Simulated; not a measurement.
**SiHOF: geometry relaxation**

- system: SiHOF
- method: wB97X-V/def2-SVP, RKS

Figures and captions count atoms from 1; the log counts them from 0 in places.

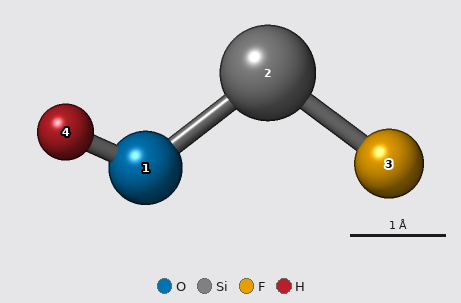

**Figure 1.** The structure as given in the input (ball-and-stick view, seen on its broad side; atoms are numbered from 1 in the order of the input).

Input:
```yaml
crystal:
  periodic: [false, false, false]
  atoms:
    - {symbol: O, position_ang: [-0.887300, 1.032000, -0.626300]}
    - {symbol: Si, position_ang: [0.382900, 0.026200, -0.446500]}
    - {symbol: F, position_ang: [0.159400, -1.133900, -1.516300]}
    - {symbol: H, position_ang: [-1.051600, 1.658800, 0.081100]}
basis:
  gaussian: {orbitals: def2-SVP}
relax: {}
hamiltonian: {xc: {name: wB97X-V}}
```

Launch command:
```bash
dft run run.yaml --threads 1 --pin off --max-ram 3480MiB --events-out events.jsonl --progress --plain --runs-dir runs
```

The program's output:
```
The last accepted step is kept in runs//last_step.txt (removed where the run ends without a failure and the disk answers)
Functional definition: wB97X-V
  name "wB97X-V"
  parameter omega = 0.3/bohr
  parameter cx = 0.167
  parameter cx1 = 0.603
  parameter cx2 = 1.194
  parameter css0 = 0.556
  parameter css1 = -0.257
  parameter cos0 = 1.219
  parameter cos1 = -1.850
  parameter b = 6.0
  parameter c = 0.01
  exchange = spin_sum(e_x_unif_sr(omega)*poly(b97_u_x, 1 - cx, cx1, cx2)) + cx*exact_x_sr(omega) + exact_x_lr(omega)
  correlation = spin_sum(e_c_pw_same_spin*poly(b97_u_same, css0, css1))
      + integral(e_c_pw_opposite_spin*poly(b97_u_opposite, cos0, cos1)) + vv10(b, c)
505 factors; integrals over basis functions are off by at most 3.8e-4 eV
168 factors; integrals over basis functions are off by at most 6.9e-7 eV
mean field evaluation 1: about -12645.8456 eV, gradient 4.9e1 eV
mean field evaluation 2: about -12644.8837 eV, gradient 5.7e1 eV
mean field evaluation 4: about -12650.1072 eV, gradient 1.4e0 eV
mean field evaluation 8: about -12650.1107 eV, gradient 1.3e-2 eV
mean field -12650.11066085 eV, -464.8829922331 hartree, gradient 3.8e-5 eV, S^2 0.000000; 0 other end points of the search recorded, 0 dependent functions left out
the calculation of the forces begins
reference -12650.11065957 eV, -464.8829921861 hartree; 16, 16 occupied and 35, 35 virtual orbitals, 505 factors
relax step   1: F+E_penalty+E_count = -12650.11066085 eV  Δ(F+E_penalty+E_count) = +0.000e0 eV  max|allowed force component| = 1.483e0 eV/Å  Δτ_max = 0.0000 Å  (24 SCF iters, accepted)
these checks for a lower state are left out or cut short: starts, cluster_reference, orbital_swaps, neighbouring_geometries, increment
505 factors; integrals over basis functions are off by at most 3.6e-4 eV
168 factors; integrals over basis functions are off by at most 7.2e-7 eV
mean field evaluation 16: about -12650.1816 eV, gradient 6.7e-2 eV
mean field -12650.18133099 eV, -464.8855893131 hartree, gradient 4.8e-5 eV, S^2 0.000000; 0 other end points of the search recorded, 0 dependent functions left out
the calculation of the forces begins
reference -12650.18132972 eV, -464.8855892664 hartree; 16, 16 occupied and 35, 35 virtual orbitals, 505 factors
relax step   2: F+E_penalty+E_count = -12650.18133099 eV  Δ(F+E_penalty+E_count) = -7.067e-2 eV  max|allowed force component| = 8.563e-1 eV/Å  Δτ_max = 0.0608 Å  (25 SCF iters, accepted)
these checks for a lower state are left out or cut short: starts, cluster_reference, orbital_swaps, neighbouring_geometries, increment
505 factors; integrals over basis functions are off by at most 3.5e-4 eV
168 factors; integrals over basis functions are off by at most 7.3e-7 eV
mean field -12650.20717428 eV, -464.8865390364 hartree, gradient 8.1e-6 eV, S^2 0.000000; 0 other end points of the search recorded, 0 dependent functions left out
the calculation of the forces begins
reference -12650.20717302 eV, -464.8865389902 hartree; 16, 16 occupied and 35, 35 virtual orbitals, 505 factors
relax step   3: F+E_penalty+E_count = -12650.20717428 eV  Δ(F+E_penalty+E_count) = -2.584e-2 eV  max|allowed force component| = 4.065e-1 eV/Å  Δτ_max = 0.0828 Å  (29 SCF iters, accepted)
these checks for a lower state are left out or cut short: starts, cluster_reference, orbital_swaps, neighbouring_geometries, increment
505 factors; integrals over basis functions are off by at most 3.5e-4 eV
168 factors; integrals over basis functions are off by at most 7.2e-7 eV
mean field evaluation 32: about -12650.2089 eV, gradient 7.4e-6 eV
mean field -12650.20888690 eV, -464.8866019739 hartree, gradient 7.4e-6 eV, S^2 0.000000; 0 other end points of the search recorded, 0 dependent functions left out
the calculation of the forces begins
reference -12650.20888564 eV, -464.8866019276 hartree; 16, 16 occupied and 35, 35 virtual orbitals, 505 factors
relax step   4: F+E_penalty+E_count = -12650.20888690 eV  Δ(F+E_penalty+E_count) = -1.713e-3 eV  max|allowed force component| = 2.156e-1 eV/Å  Δτ_max = 0.0847 Å  (29 SCF iters, accepted)
these checks for a lower state are left out or cut short: starts, cluster_reference, orbital_swaps, neighbouring_geometries, increment
505 factors; integrals over basis functions are off by at most 3.5e-4 eV
168 factors; integrals over basis functions are off by at most 7.2e-7 eV
mean field -12650.21403965 eV, -464.8867913339 hartree, gradient 2.1e-5 eV, S^2 0.000000; 0 other end points of the search recorded, 0 dependent functions left out
the calculation of the forces begins
reference -12650.21403839 eV, -464.8867912877 hartree; 16, 16 occupied and 35, 35 virtual orbitals, 505 factors
relax step   5: F+E_penalty+E_count = -12650.21403965 eV  Δ(F+E_penalty+E_count) = -5.153e-3 eV  max|allowed force component| = 8.332e-3 eV/Å  Δτ_max = 0.0422 Å  (26 SCF iters, accepted)
```

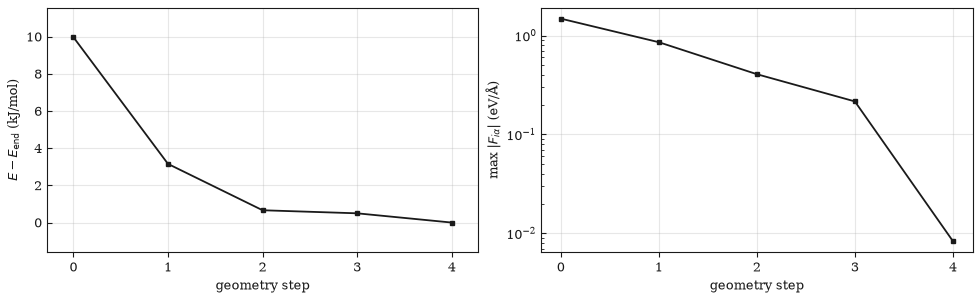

**Figure 2.** Progress of the relaxation, step by step (the first geometry is step 0 here and step 1 in the log).

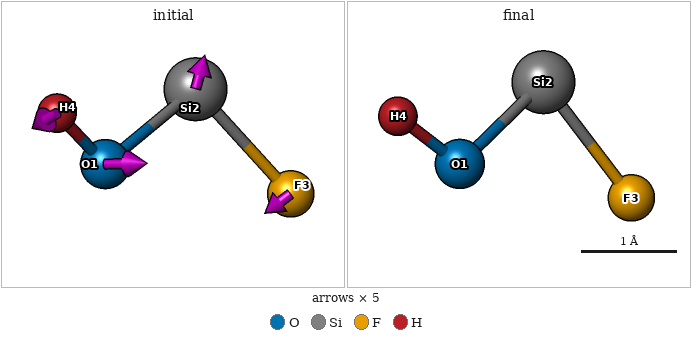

**Figure 3.** Before (left) and after (right) the relaxation, at one scale (ball-and-stick view, seen at a tilt). The pink arrows give the displacements, magnified 5 times. O1 moves most after the best rigid fit: 0.10 Å. By element the largest moves are O 0.10 Å, H 0.08 Å, Si 0.08 Å, F 0.07 Å. Distances before and after: Si2–F3 1.594 → 1.631 Å, O1–Si2 1.630 → 1.660 Å, O1–H4 0.959 → 0.966 Å. Among the angles that change: O1–Si2–F3 105.4° → 98.5°. Over 4 geometry steps the energy falls by 9.97 kJ/mol. The largest force component goes from 1.5 to 0.0083 eV/Å. (Atoms are counted from 1 in the order of the input.)

```
505 factors; integrals over basis functions are off by at most 3.5e-4 eV
168 factors; integrals over basis functions are off by at most 7.2e-7 eV
mean field -12650.21403965 eV, -464.8867913339 hartree, gradient 2.1e-5 eV, S^2 0.000000; 1 other end points of the search recorded, 0 dependent functions left out
the calculation of the forces begins
reference -12650.21403839 eV, -464.8867912877 hartree; 16, 16 occupied and 35, 35 virtual orbitals, 505 factors
Total energy: -12650.21403839 eV, -464.8867912877 hartree
Atom 0 at    -0.931412     0.950662    -0.584838 Å, force    -0.005960    -0.004297    -0.001633 eV/Å
Atom 1 at     0.421191     0.010632    -0.379850 Å, force    -0.006451    -0.006249    -0.008332 eV/Å
Atom 2 at     0.135642    -1.080393    -1.557872 Å, force     0.005565     0.008045     0.008240 eV/Å
Atom 3 at    -1.022020     1.702199     0.014560 Å, force     0.006846     0.002502     0.001724 eV/Å
Dipole moment:     0.016735     0.380813     0.350117 e Å
```

Trajectory as extended XYZ (Å, eV, eV/Å), 5 frames, from step=1 to step=5:
```
4
Properties=species:S:1:pos:R:3:forces:R:3 step=1 energy=-12650.11066
O    -0.8873    1.0320   -0.6263   -0.9377  -0.0328  -0.5863
Si    0.3829    0.0262   -0.4465    1.4044   0.3985   1.4829
F     0.1594   -1.1339   -1.5163   -0.5257  -0.6632  -1.0477
H    -1.0516    1.6588    0.0811    0.0590   0.2975   0.1511
4
Properties=species:S:1:pos:R:3:forces:R:3 step=2 energy=-12650.18133
O    -0.9189    0.9860   -0.6021   -0.5863   0.2551  -0.0768
Si    0.3935    0.0157   -0.4169    0.8242   0.2183   0.8563
F     0.1591   -1.1126   -1.5405   -0.3296  -0.3214  -0.5791
H    -1.0304    1.6940    0.0515    0.0917  -0.1520  -0.2003
4
Properties=species:S:1:pos:R:3:forces:R:3 step=3 energy=-12650.20717
O    -0.9546    0.9222   -0.5634    0.1091   0.4065   0.2538
Si    0.4190    0.0056   -0.3662   -0.1399  -0.0705  -0.2128
F     0.1407   -1.0658   -1.5706    0.0649   0.0465   0.1562
H    -1.0017    1.7211   -0.0078   -0.0341  -0.3825  -0.1973
4
Properties=species:S:1:pos:R:3:forces:R:3 step=4 energy=-12650.20889
O    -0.9066    0.9774   -0.6060   -0.0886  -0.2148  -0.1429
Si    0.4264    0.0166   -0.3895    0.0619  -0.0344   0.0643
F     0.1267   -1.0923   -1.5464    0.0000   0.0336  -0.0380
H    -1.0431    1.6813    0.0339    0.0268   0.2156   0.1166
4
Properties=species:S:1:pos:R:3:forces:R:3 step=5 energy=-12650.21404
O    -0.9314    0.9507   -0.5848   -0.0060  -0.0043  -0.0016
Si    0.4212    0.0106   -0.3799   -0.0065  -0.0062  -0.0083
F     0.1356   -1.0804   -1.5579    0.0056   0.0080   0.0082
H    -1.0220    1.7022    0.0146    0.0068   0.0025   0.0017
```

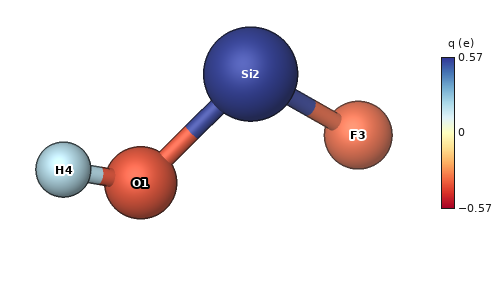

**Figure 4.** Mulliken charges, as the colour of each atom (ball-and-stick view, seen at a tilt; atoms are numbered from 1 in the order of the input). By element: O −0.39, Si +0.54, F −0.35 and H +0.20 e.

Summary:

| quantity | value |
| --- | --- |
| outcome | converged |
| total energy | −464.886791 hartree |
| basis functions | 51 |
| largest force | 0.013 eV/Å |
| SCF solution under orbital rotations | stable |
| dipole moment | 2.49 D |
| hardware | 1 thread of AMD EPYC (Zen 5), 32 GiB of memory available, shared host |
| wall time | 6.6 s |
| peak memory | 0.17 GiB |
